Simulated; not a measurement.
# PN (built on the sites of a database entry of SbAs): a soft mode frozen in, part 2 of 3

Which phase does PN (built on the sites of a database entry of SbAs) fall into along its unstable mode, and how much energy does it gain?

DFT PBEsol, scalar-relativistic, plane waves, PAW.

So far, highest frequency on the path or at a solved wavevector (cm⁻¹): step 2 (response at finite wavevector) 512. Also lowest frequency on the path (cm⁻¹): step 2 -545.

The structure was built from a prototype and need not be the compound's stable phase.

## Step 4: The mode frozen in, largest atomic shift 0.32 Å

The atoms are moved along the unstable eigenvector, the largest shift by 0.32 Å, with the cell fixed.

File input.yaml:

```yaml
crystal:
  lattice:
    - [1.5230062315, 0.8793080578, 2.4870027869]
    - [-1.5230062315, 0.8793080578, 2.4870027869]
    - [0.0, -1.7586161155, 2.4870027869]
  atoms:
    - { symbol: P, position: [0.4806043819, 0.4806043819, 0.4806043819] }
    - { symbol: "N", position: [0.042889645, 0.042889645, 0.042889645] }
kpoints:
  mp_grid: { grid: [12, 12, 12] }
hamiltonian:
  xc: pbesol
scf:
  occupations: { method: gaussian, width: 0.02 }
output:
  forces: true
  stress: true
  eigenvalues: true
```

Launch:

```bash
$ dft run input.yaml --threads 4 --pin off --max-ram 7168MiB --backend cpu --events-out ev --progress --plain --runs-dir out
```

Numbers of over 12 decimals in the logs are rounded to 6 here.

Output:

```text
[...]
Crystal: 2 atoms, lattice volume = 19.983 Å³
Basis set: ecut = 420 eV, 387 PW (Γ), exchange–correlation on 48×48×48 points (8 copies of the dense FFT grid, shifted against one another)
Bands: 9, of which v1, the nominal top of the filled ones, is band 5 counted from 1 (4 counted from 0)
Symmetry: 6 space group operations
[...]
k-points: 189 of 1728 (time reversal used)
[...]
atom   1  P      0.00000000    -0.00000000    -0.20410329
  atom   2  N      0.00000000     0.00000000     0.20410263
  max |Σ_I F_I| component: 6.57e-7 eV/Å
--- Stress (GPa, compression-positive) ---
       -1.543819       0.000000      -0.000000
        0.000000      -1.543819       0.000000
        0.000000       0.000000      24.527322
  P = ⅓ Tr σ = 7.1466 GPa (71.466 kbar)
--- Band table (eV; the first three rows and the last of 189) ---
[...]
[key lines of the parts left out:]
SCF converged after 6 iterations
Free energy (F): -1117.075734 eV
Fermi energy:    12.638105 eV
```

Run time: 1.2 s. Hardware: 4 threads of Arm Neoverse V1, shared host; peak memory 0.33 GiB.

Numbers from this step:

```yaml
pressure: 7.147 GPa
gap_on_the_k_mesh: 0 eV
energy_from_the_undistorted_cell: -213.3 meV/atom
```

The energy, extrapolated to zero smearing, is -213.33 meV/atom against the undistorted cell.

The run ends at a pressure of 7.15 GPa, with forces up to 0.20 eV/Å.

## Step 5: Energy along the mode, all amplitudes (two of the runs are shown above)

An imaginary frequency means negative curvature, so the energy should fall and then rise again as anharmonic terms take over.

Numbers from this step:

```yaml
depth_at_the_lowest_point_sampled: 213.3 meV/atom
largest_atomic_shift_at_that_point: 0.32 Å
```

The energy from the parent by largest atomic shift:

```
largest atomic shift (Å)  energy from the parent (meV/atom)
                   0.000                                  0
                   0.040                              -8.72
                   0.080                              -33.0
                   0.140                              -87.8
                   0.220                               -163
                   0.320                               -213
                   0.450                               -173
                   0.600                              -28.9
```

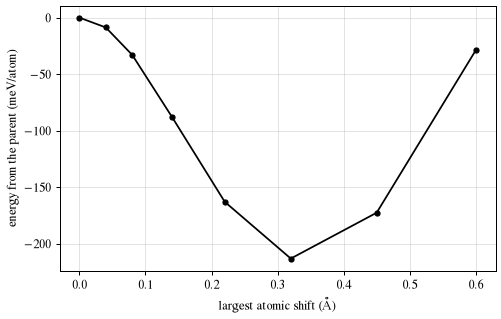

Energy from the parent against largest atomic shift.

Displacement at unit largest shift by atom:

```
atom  x (Å)  y (Å)  z (Å)  size
  P1   0.00   0.00  -0.45  0.45
  N2   0.00   0.00   1.00  1.00
```

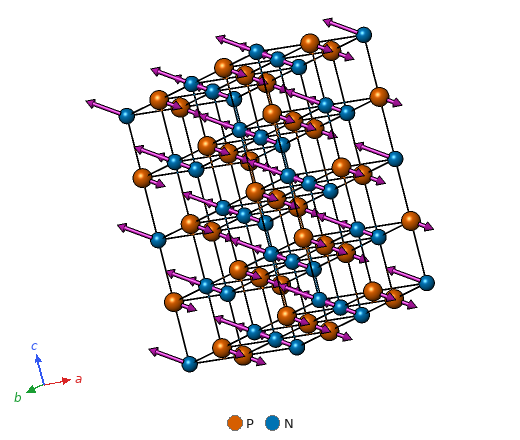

Displacement at unit largest shift as arrows, the longest 1 Å. 1×2×2 conventional cells are drawn. Some periodic images of atoms are drawn too.

The lowest of the steps tried is at 0.32 Å, 213 meV/atom below the parent; the bottom of the well need not coincide with a step.

## Step 6: Relaxing from the distorted cell

Starting from the lowest point found, all atoms and the cell are let go, so that strain and other modes of the same symmetry can join in.

Edit input.yaml of step 4 so:

```diff
@@ -18 +18,6 @@
   eigenvalues: true
+relax:
+  adjacent_minimum: "off"
+  f_tol: 0.002
+  max_steps: 120
+  cell: { stress_tol: 0.03 }
```

Output:

```text
[...]
Crystal: 2 atoms, lattice volume = 19.983 Å³
Basis set: ecut = 420 eV, 387 PW (Γ), exchange–correlation on 48×48×48 points (8 copies of the dense FFT grid, shifted against one another)
Bands: 9, of which v1, the nominal top of the filled ones, is band 5 counted from 1 (4 counted from 0)
Symmetry: 6 space group operations
[...]
k-points: 189 of 1728 (time reversal used)
[...]
SCF iter   1: F=—  HF=-1117.078670 eV  |F-HF|=—  |Δ(HF+E_count)|=         —  Δρ=8.14e-3  dr2=1.11e-2  ethr=1.77e-3  ⟨swp⟩=6.3  Hψ=13907  notcnv=0
[...]
SCF iter   6: F=-1117.075734 eV  HF=-1117.075734 eV  |F-HF|=3.46e-11  |Δ(HF+E_count)|=   4.14e-9  Δρ=1.55e-6  dr2=1.96e-10  ethr=1.00e-10  ⟨swp⟩=2.4  Hψ=7043  notcnv=0
SCF 1 converged in 6 iterations: F = -1117.075734 eV  dr2 = 1.96e-10
[...]
relax step   1: F+E_penalty+E_count = -1117.07573392 eV  Δ(F+E_penalty+E_count) = +0.000e0 eV  max|allowed force component| = 2.041e-1 eV/Å  Δτ_max = 0.0000 Å  P = +7.147 GPa  Ω = 19.983 Å³  (6 SCF iters, dr2 threshold 1.00e-7 eV, accepted)
Crystal: 2 atoms, lattice volume = 20.648 Å³
Basis set: ecut = 420 eV, 411 PW (Γ), exchange–correlation on 48×48×48 points (8 copies of the dense FFT grid, shifted against one another)
[...]
SCF iter   6: F=-1117.207365 eV  HF=-1117.207365 eV  |F-HF|=2.36e-11  |Δ(HF+E_count)|=  9.61e-10  Δρ=8.56e-7  dr2=6.93e-11  ethr=3.45e-11  ⟨swp⟩=1.9  Hψ=6669  notcnv=0
SCF 2 converged in 6 iterations: F = -1117.207365 eV  dr2 = 6.93e-11
[...]
relax step   2: F+E_penalty+E_count = -1117.20736506 eV  Δ(F+E_penalty+E_count) = -1.316e-1 eV  max|allowed force component| = 3.319e-1 eV/Å  Δτ_max = 0.0049 Å  P = +2.334 GPa  Ω = 20.648 Å³  energy of the carried Pulay correction = -2.064e-3 eV  (6 SCF iters, dr2 threshold 2.00e-7 eV, accepted)
Crystal: 2 atoms, lattice volume = 21.064 Å³
Basis set: ecut = 420 eV, 405 PW (Γ), exchange–correlation on 48×48×48 points (8 copies of the dense FFT grid, shifted against one another)
[...]
SCF iter   6: F=-1117.317204 eV  HF=-1117.317204 eV  |F-HF|=2.57e-11  |Δ(HF+E_count)|=  9.17e-10  Δρ=1.22e-6  dr2=1.10e-10  ethr=6.13e-11  ⟨swp⟩=2.7  Hψ=7456  notcnv=0
SCF 3 converged in 6 iterations: F = -1117.317204 eV  dr2 = 1.10e-10
[...]
relax step   3: F+E_penalty+E_count = -1117.31720374 eV  Δ(F+E_penalty+E_count) = -1.098e-1 eV  max|allowed force component| = 3.128e-1 eV/Å  Δτ_max = 0.0119 Å  P = +0.335 GPa  Ω = 21.064 Å³  energy of the carried Pulay correction = -3.324e-3 eV  (6 SCF iters, dr2 threshold 2.00e-7 eV, accepted)
[... from here on, the SCF cycles and remarks between the steps are left out ...]
relax step   4: F+E_penalty+E_count = -1117.42516724 eV  Δ(F+E_penalty+E_count) = -1.080e-1 eV  max|allowed force component| = 3.344e-2 eV/Å  Δτ_max = 0.0179 Å  P = +0.866 GPa  Ω = 21.160 Å³  energy of the carried Pulay correction = -3.612e-3 eV  (6 SCF iters, dr2 threshold 2.00e-7 eV, accepted)
relax step   5: F+E_penalty+E_count = -1117.53175822 eV  Δ(F+E_penalty+E_count) = -1.066e-1 eV  max|allowed force component| = 1.375e-1 eV/Å  Δτ_max = 0.0027 Å  P = +1.688 GPa  Ω = 20.992 Å³  energy of the carried Pulay correction = -3.109e-3 eV  (6 SCF iters, dr2 threshold 2.00e-7 eV, accepted)
relax step   6: F+E_penalty+E_count = -1117.60484807 eV  Δ(F+E_penalty+E_count) = -7.309e-2 eV  max|allowed force component| = 1.973e-1 eV/Å  Δτ_max = 0.0182 Å  P = +2.556 GPa  Ω = 21.108 Å³  energy of the carried Pulay correction = -3.455e-3 eV  (6 SCF iters, dr2 threshold 2.00e-7 eV, accepted)
relax step   7: F+E_penalty+E_count = -1117.63519044 eV  Δ(F+E_penalty+E_count) = -3.034e-2 eV  max|allowed force component| = 1.181e-1 eV/Å  Δτ_max = 0.0022 Å  P = -2.446 GPa  Ω = 21.669 Å³  energy of the carried Pulay correction = -5.112e-3 eV  (6 SCF iters, dr2 threshold 2.00e-7 eV, accepted)
relax step   8: F+E_penalty+E_count = -1117.60986517 eV  Δ(F+E_penalty+E_count) = +2.533e-2 eV  max|allowed force component| = 1.337e-1 eV/Å  Δτ_max = 0.0033 Å  P = +7.909 GPa  Ω = 20.653 Å³  energy of the carried Pulay correction = -2.081e-3 eV  (6 SCF iters, dr2 threshold 2.00e-7 eV, rejected (line search))
relax step   9: F+E_penalty+E_count = -1117.64134112 eV  Δ(F+E_penalty+E_count) = -6.151e-3 eV  max|allowed force component| = 1.122e-2 eV/Å  Δτ_max = 0.0035 Å  P = +0.283 GPa  Ω = 21.409 Å³  energy of the carried Pulay correction = -4.349e-3 eV  (7 SCF iters, accepted)
relax step  10: F+E_penalty+E_count = -1117.64130506 eV  Δ(F+E_penalty+E_count) = +3.606e-5 eV  max|allowed force component| = 4.755e-5 eV/Å  Δτ_max = 0.0002 Å  P = +0.017 GPa  Ω = 21.435 Å³  energy of the carried Pulay correction = -4.427e-3 eV  (6 SCF iters, dr2 threshold 2.00e-7 eV, accepted)
relax step  11: F+E_penalty+E_count = -1117.80879695 eV  Δ(F+E_penalty+E_count) = -1.675e-1 eV  max|allowed force component| = 8.821e-2 eV/Å  Δτ_max = 0.0000 Å  P = +5.804 GPa  Ω = 21.435 Å³  stress off target by 1.53e1 GPa  SCF on the basis re-selected at this cell (its energy is not comparable with the rows above)  (7 SCF iters)
relax step  12: F+E_penalty+E_count = -1117.86150964 eV  Δ(F+E_penalty+E_count) = -5.271e-2 eV  max|allowed force component| = 3.420e-2 eV/Å  Δτ_max = 0.0096 Å  P = +4.492 GPa  Ω = 21.932 Å³  energy of the carried Pulay correction = -1.787e-3 eV  (6 SCF iters, dr2 threshold 2.00e-7 eV, accepted)
relax step  13: F+E_penalty+E_count = -1117.91487925 eV  Δ(F+E_penalty+E_count) = -5.337e-2 eV  max|allowed force component| = 5.735e-3 eV/Å  Δτ_max = 0.0110 Å  P = +3.355 GPa  Ω = 22.534 Å³  energy of the carried Pulay correction = -4.375e-3 eV  (6 SCF iters, dr2 threshold 2.00e-7 eV, accepted)
relax step  14: F+E_penalty+E_count = -1117.95577132 eV  Δ(F+E_penalty+E_count) = -4.089e-2 eV  max|allowed force component| = 1.012e-1 eV/Å  Δτ_max = 0.0082 Å  P = +2.305 GPa  Ω = 23.163 Å³  energy of the carried Pulay correction = -7.600e-3 eV  (6 SCF iters, dr2 threshold 2.00e-7 eV, accepted)
relax step  15: F+E_penalty+E_count = -1117.98664711 eV  Δ(F+E_penalty+E_count) = -3.088e-2 eV  max|allowed force component| = 6.715e-2 eV/Å  Δτ_max = 0.0111 Å  P = +2.162 GPa  Ω = 23.724 Å³  energy of the carried Pulay correction = -1.103e-2 eV  (6 SCF iters, dr2 threshold 2.00e-7 eV, accepted)
[...]
relax step  25: F+E_penalty+E_count = -1118.10322484 eV  Δ(F+E_penalty+E_count) = +8.849e-4 eV  max|allowed force component| = 5.498e-3 eV/Å  Δτ_max = 0.0026 Å  P = +0.032 GPa  Ω = 27.198 Å³  energy of the carried Pulay correction = -9.901e-3 eV  (6 SCF iters, dr2 threshold 2.00e-7 eV, accepted)
relax step  26: F+E_penalty+E_count = -1118.10302766 eV  Δ(F+E_penalty+E_count) = +1.972e-4 eV  max|allowed force component| = 4.054e-4 eV/Å  Δτ_max = 0.0003 Å  P = -0.001 GPa  Ω = 27.236 Å³  energy of the carried Pulay correction = -1.011e-2 eV  (5 SCF iters, dr2 threshold 2.53e-8 eV, accepted)
relax step  27: F+E_penalty+E_count = -1118.12138703 eV  Δ(F+E_penalty+E_count) = -1.836e-2 eV  max|allowed force component| = 8.405e-3 eV/Å  Δτ_max = 0.0000 Å  P = +0.376 GPa  Ω = 27.236 Å³  stress off target by 1.28e0 GPa  SCF on the basis re-selected at this cell (its energy is not comparable with the rows above)  (7 SCF iters)
relax step  28: F+E_penalty+E_count = -1118.12386125 eV  Δ(F+E_penalty+E_count) = -2.474e-3 eV  max|allowed force component| = 1.375e-2 eV/Å  Δτ_max = 0.0069 Å  P = +0.260 GPa  Ω = 27.959 Å³  energy of the carried Pulay correction = -2.008e-3 eV  (6 SCF iters, dr2 threshold 2.00e-7 eV, accepted)
relax step  29: F+E_penalty+E_count = -1118.12316729 eV  Δ(F+E_penalty+E_count) = +6.940e-4 eV  max|allowed force component| = 2.495e-2 eV/Å  Δτ_max = 0.0056 Å  P = +0.144 GPa  Ω = 28.591 Å³  energy of the carried Pulay correction = -4.082e-3 eV  (6 SCF iters, dr2 threshold 2.00e-7 eV, accepted)
relax step  30: F+E_penalty+E_count = -1118.12291937 eV  Δ(F+E_penalty+E_count) = +2.479e-4 eV  max|allowed force component| = 4.541e-3 eV/Å  Δτ_max = 0.0002 Å  P = +0.000 GPa  Ω = 28.672 Å³  energy of the carried Pulay correction = -4.369e-3 eV  (4 SCF iters, dr2 threshold 1.00e-7 eV, accepted)
relax step  31: F+E_penalty+E_count = -1118.12283310 eV  Δ(F+E_penalty+E_count) = +8.627e-5 eV  max|allowed force component| = 2.477e-4 eV/Å  Δτ_max = 0.0003 Å  P = -0.001 GPa  Ω = 28.697 Å³  energy of the carried Pulay correction = -4.457e-3 eV  (5 SCF iters, dr2 threshold 1.29e-9 eV, accepted)
relax step  32: F+E_penalty+E_count = -1118.12898930 eV  Δ(F+E_penalty+E_count) = -6.156e-3 eV  max|allowed force component| = 2.240e-3 eV/Å  Δτ_max = 0.0000 Å  P = +0.112 GPa  Ω = 28.697 Å³  stress off target by 4.15e-1 GPa  SCF on the basis re-selected at this cell (its energy is not comparable with the rows above)  (7 SCF iters)
relax step  33: F+E_penalty+E_count = -1118.12856486 eV  Δ(F+E_penalty+E_count) = +4.244e-4 eV  max|allowed force component| = 8.372e-3 eV/Å  Δτ_max = 0.0046 Å  P = +0.076 GPa  Ω = 29.237 Å³  energy of the carried Pulay correction = -1.395e-3 eV  (5 SCF iters, dr2 threshold 2.00e-7 eV, accepted)
relax step  34: F+E_penalty+E_count = -1118.12791980 eV  Δ(F+E_penalty+E_count) = +6.451e-4 eV  max|allowed force component| = 4.380e-3 eV/Å  Δτ_max = 0.0021 Å  P = +0.017 GPa  Ω = 29.512 Å³  energy of the carried Pulay correction = -2.174e-3 eV  (6 SCF iters, dr2 threshold 8.35e-8 eV, accepted)
relax step  35: F+E_penalty+E_count = -1118.12788858 eV  Δ(F+E_penalty+E_count) = +3.122e-5 eV  max|allowed force component| = 5.382e-5 eV/Å  Δτ_max = 0.0000 Å  P = +0.002 GPa  Ω = 29.523 Å³  energy of the carried Pulay correction = -2.206e-3 eV  (5 SCF iters, dr2 threshold 2.45e-9 eV, accepted)
relax step  36: F+E_penalty+E_count = -1118.13048571 eV  Δ(F+E_penalty+E_count) = -2.597e-3 eV  max|allowed force component| = 1.000e-3 eV/Å  Δτ_max = 0.0000 Å  P = +0.042 GPa  Ω = 29.523 Å³  stress off target by 1.66e-1 GPa  SCF on the basis re-selected at this cell (its energy is not comparable with the rows above)  (6 SCF iters)
relax step  37: F+E_penalty+E_count = -1118.12982774 eV  Δ(F+E_penalty+E_count) = +6.580e-4 eV  max|allowed force component| = 3.614e-3 eV/Å  Δτ_max = 0.0029 Å  P = +0.015 GPa  Ω = 29.886 Å³  energy of the carried Pulay correction = -8.945e-4 eV  (5 SCF iters, dr2 threshold 6.86e-8 eV, accepted)
relax step  38: F+E_penalty+E_count = -1118.12958728 eV  Δ(F+E_penalty+E_count) = +2.405e-4 eV  max|allowed force component| = 8.619e-4 eV/Å  Δτ_max = 0.0007 Å  P = +0.003 GPa  Ω = 29.984 Å³  energy of the carried Pulay correction = -1.148e-3 eV  (6 SCF iters, dr2 threshold 7.15e-9 eV, accepted)
relax step  39: F+E_penalty+E_count = -1118.13084917 eV  Δ(F+E_penalty+E_count) = -1.262e-3 eV  max|allowed force component| = 4.337e-4 eV/Å  Δτ_max = 0.0000 Å  P = +0.021 GPa  Ω = 29.984 Å³  stress off target by 8.15e-2 GPa  SCF on the basis re-selected at this cell (its energy is not comparable with the rows above)  (6 SCF iters)
relax step  40: F+E_penalty+E_count = -1118.13036988 eV  Δ(F+E_penalty+E_count) = +4.793e-4 eV  max|allowed force component| = 1.734e-3 eV/Å  Δτ_max = 0.0018 Å  P = +0.008 GPa  Ω = 30.211 Å³  energy of the carried Pulay correction = -5.436e-4 eV  (6 SCF iters, dr2 threshold 1.66e-8 eV, accepted)
relax step  41: F+E_penalty+E_count = -1118.13028630 eV  Δ(F+E_penalty+E_count) = +8.358e-5 eV  max|allowed force component| = 8.119e-5 eV/Å  Δτ_max = 0.0002 Å  P = +0.001 GPa  Ω = 30.246 Å³  energy of the carried Pulay correction = -6.284e-4 eV  (7 SCF iters, accepted)
relax step  42: F+E_penalty+E_count = -1118.13094641 eV  Δ(F+E_penalty+E_count) = -6.601e-4 eV  max|allowed force component| = 1.205e-4 eV/Å  Δτ_max = 0.0000 Å  P = +0.010 GPa  Ω = 30.246 Å³  stress off target by 3.96e-2 GPa  SCF on the basis re-selected at this cell (its energy is not comparable with the rows above)  (6 SCF iters)
relax step  43: F+E_penalty+E_count = -1118.13064750 eV  Δ(F+E_penalty+E_count) = +2.989e-4 eV  max|allowed force component| = 8.445e-5 eV/Å  Δτ_max = 0.0010 Å  P = -0.001 GPa  Ω = 30.380 Å³  energy of the carried Pulay correction = -3.174e-4 eV  (6 SCF iters, dr2 threshold 3.93e-9 eV, accepted)
relax step  44: F+E_penalty+E_count = -1118.13061684 eV  Δ(F+E_penalty+E_count) = +3.066e-5 eV  max|allowed force component| = 7.836e-5 eV/Å  Δτ_max = 0.0001 Å  P = -0.001 GPa  Ω = 30.393 Å³  energy of the carried Pulay correction = -3.482e-4 eV  (6 SCF iters, accepted)
[...]
SCF iter   6: F=-1118.130985 eV  HF=-1118.130985 eV  |F-HF|=1.14e-12  |Δ(HF+E_count)|=  4.55e-13  Δρ=5.85e-8  dr2=5.81e-13  ethr=1.00e-12  ⟨swp⟩=6.9  Hψ=9203  notcnv=0
SCF 45 converged in 6 iterations: F = -1118.130985 eV  dr2 = 5.81e-13
relax step  45: F+E_penalty+E_count = -1118.13098490 eV  Δ(F+E_penalty+E_count) = -3.681e-4 eV  max|allowed force component| = 1.789e-4 eV/Å  Δτ_max = 0.0000 Å  P = +0.004 GPa  Ω = 30.393 Å³  stress off target by 2.04e-2 GPa  SCF on the basis re-selected at this cell (its energy is not comparable with the rows above)  (6 SCF iters)
[...]
SCF converged after 6 iterations
Free energy (F): -1118.130985 eV
[...]
Internal energy: -1118.130985 eV  (E = F + TS)
E sigma→0 (E₀):  -1118.130985 eV
Fermi energy:    5.472206 eV
[...]
--- Forces (eV/Å), atoms counted from 1 ---
  atom   1  P      0.00000000    -0.00000000    -0.00017872
  atom   2  N     -0.00000000     0.00000000     0.00017898
  max |Σ_I F_I| component: 2.66e-7 eV/Å
--- Stress (GPa, compression-positive) ---
       -0.003948      -0.000000      -0.000000
       -0.000000      -0.003948       0.000000
       -0.000000       0.000000       0.020389
  P = ⅓ Tr σ = 0.0042 GPa (0.042 kbar)
--- Band table (eV; the first three rows and the last of 189) ---
[...]
--- Relaxed structure (37 steps of the walk, 36 accepted, 8 SCFs on fresh bases) ---
  F+E_penalty+E_count = -1118.13098490 eV   max|allowed force component| = 1.789e-4 eV/Å   (the final SCF, on the basis selected at the relaxed cell)
  cell:  # Å, volume = 30.3933 Å³
    - [1.349750, 0.779279, 4.815928]
    - [-1.349750, 0.779279, 4.815928]
    - [0, -1.558557, 4.815928]
  atoms:
    - { symbol: P, position: [0.458528, 0.458528, 0.458528] }
    - { symbol: N, position: [0.064966, 0.064966, 0.064966] }
```

Run time: 84 s. Hardware: 4 threads; peak memory 0.46 GiB.

[end of part 2 of 3]

[Logs are printed without paths, hosts, clocks, repeated set-up lines and the standing remarks that a program may print on its own settings, such as how far it seeks lower states.]

[Hosts, paths, dates, database ids (printed as entryN), source tags and the programs' standing remarks are cut or masked in the printed files.]
